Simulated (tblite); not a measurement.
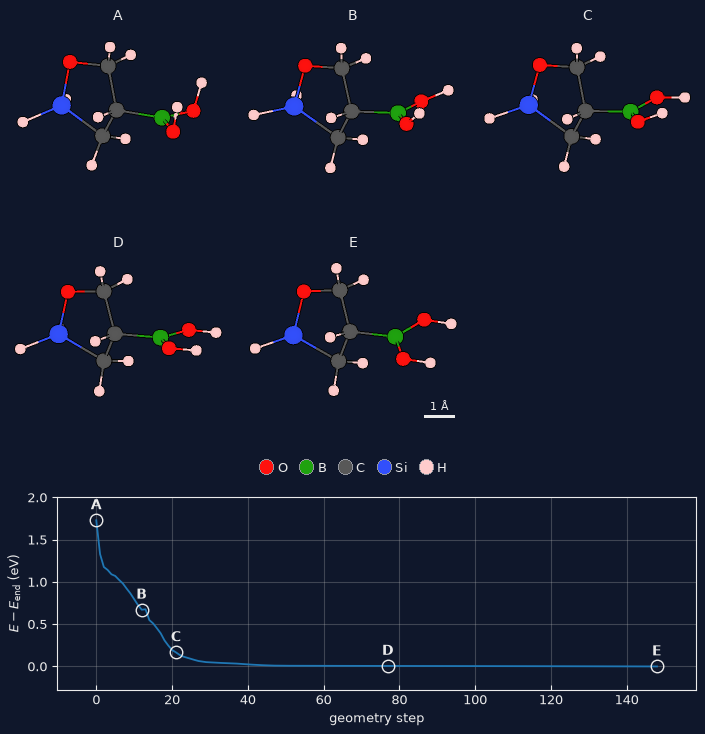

Frames of a relaxation of C₃H₉BO₃Si, marked on the history of the run. A ball-and-stick model, seen at a tilt.

Method: tblite, GFN2-xTB geometry optimisation, gas phase. 

### What happens along the run?

After 148 geometry steps the energy has fallen by 1.730 eV. The largest move after the best rigid fit is that of an H atom, 1.22 Å. By element the largest moves are H 1.22 Å, O 0.71 Å, B 0.30 Å, C 0.20 Å, Si 0.15 Å. Near-neighbour distances that change, for instance: B–O 1.475 → 1.354 Å, O–Si 1.718 → 1.631 Å, C–Si 1.834 → 1.904 Å, C–C 1.505 → 1.542 Å. Among the angles between lasting bonds that change: B–O–H 104.5° → 117.8°, B–O–H 105.1° → 117.5°, C–O–Si 105.4° → 114.1°. Among other motions, torsion angles change about B–O by about 90°, B–O by about 90°, B–C by about 20°. The run took 0.8 s on 1 thread of Arm Neoverse V2, on a shared host. From step 0 to 12: an H atom moves most (0.47 Å), energy −1.058 eV. From step 12 to 21: an H atom moves most (0.43 Å), energy −0.504 eV. From step 21 to 77: an H atom moves most (0.39 Å), energy −0.161 eV. From step 77 to 148: an H atom moves most (0.46 Å), energy −0.006 eV.

```tsv
step	E − E(0), eV
0	0.0000
1	-0.4003
2	-0.5529
3	-0.5877
4	-0.6390
5	-0.6587
6	-0.7044
7	-0.7469
8	-0.8076
9	-0.8651
10	-0.9342
17	-1.3374
25	-1.6411
32	-1.6859
39	-1.7028
46	-1.7188
54	-1.7222
61	-1.7228
68	-1.7233
75	-1.7237
83	-1.7244
90	-1.7252
97	-1.7256
104	-1.7261
112	-1.7267
119	-1.7271
126	-1.7279
133	-1.7292
141	-1.7298
148	-1.7300
```
